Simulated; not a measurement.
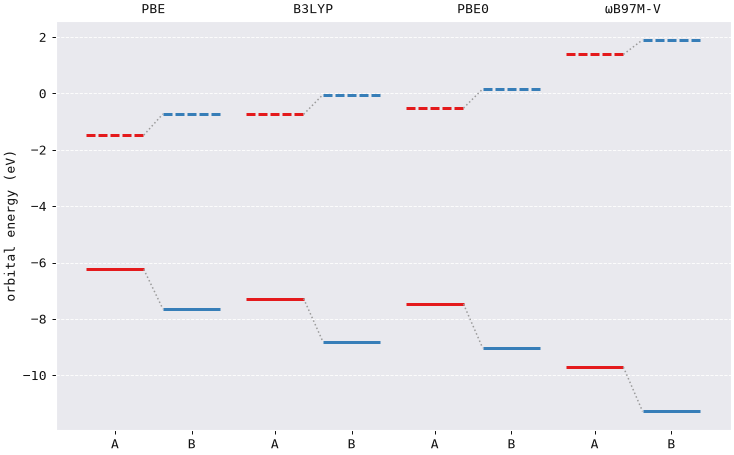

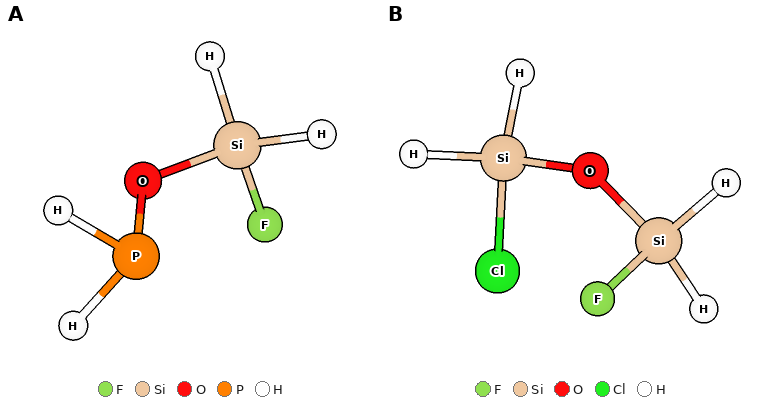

One change: A, SiPH₄OF (SMILES F[SiH2]OP), becomes B, Si₂H₄OClF (SMILES F[SiH2]O[SiH2]Cl). PH₂ on O is replaced by SiH₂Cl (bound through Si). HOMO (solid) and LUMO (dashed) computed in def2-TZVPP at PBE0-D4/def2-TZVP geometries, both minima by their frequencies, gas phase. Empty levels above zero depend strongly on the basis.

What does the change do to HOMO and LUMO?

PBE: the HOMO falls by 1.41 eV, the LUMO rises by 0.75 eV, and the separation goes from 4.76 to 6.93 eV. B3LYP: the HOMO falls by 1.52 eV, the LUMO rises by 0.70 eV, and the separation goes from 6.54 to 8.76 eV. PBE0: the HOMO falls by 1.56 eV, the LUMO rises by 0.68 eV, and the separation goes from 6.95 to 9.20 eV. ωB97M-V: the HOMO falls by 1.57 eV, the LUMO rises by 0.52 eV, and the separation goes from 11.10 to 13.18 eV.

Do the functionals agree on the effect?

They agree on the direction for both levels; the HOMO shift lies between −1.57 and −1.41 eV and the LUMO shift between 0.52 and 0.75 eV, while the separations themselves differ by up to 6.3 eV between functionals.

Caveats: one conformer of each flexible molecule.
